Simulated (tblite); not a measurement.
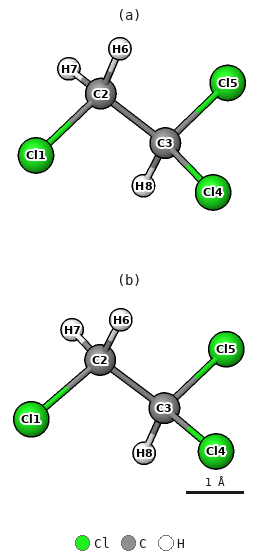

The structure of C₂H₃Cl₃ before (top) and after (bottom) a relaxation, at one scale.

A ball-and-stick model, seen at a tilt.

These are results of GFN2-xTB geometry optimisation, gas phase in tblite, not measurements. 

**Describe what moved and what it gained.**

The atom that moves furthest after the best rigid fit is Cl4 (0.12 Å). Largest moves by element: Cl 0.12 Å, H 0.11 Å, C 0.03 Å. Among the contacts that change: C2–H6 1.117 → 1.090 Å, C3–Cl4 1.753 → 1.776 Å, C3–H8 1.109 → 1.092 Å, C3–Cl5 1.787 → 1.781 Å. Bond angles that change, for instance: Cl1–C2–C3 106.5° → 109.6°, C2–C3–Cl4 113.8° → 111.0°, Cl4–C3–Cl5 111.9° → 109.5°. Over 34 geometry steps the energy falls by 0.063 eV.

Timing: the GFN2-xTB geometry optimisation behind this (8 atoms in its input) took 0.09 s of wall time on one thread of AMD EPYC 9R45, with a peak memory of 0.18 GiB. The host was shared with other jobs.
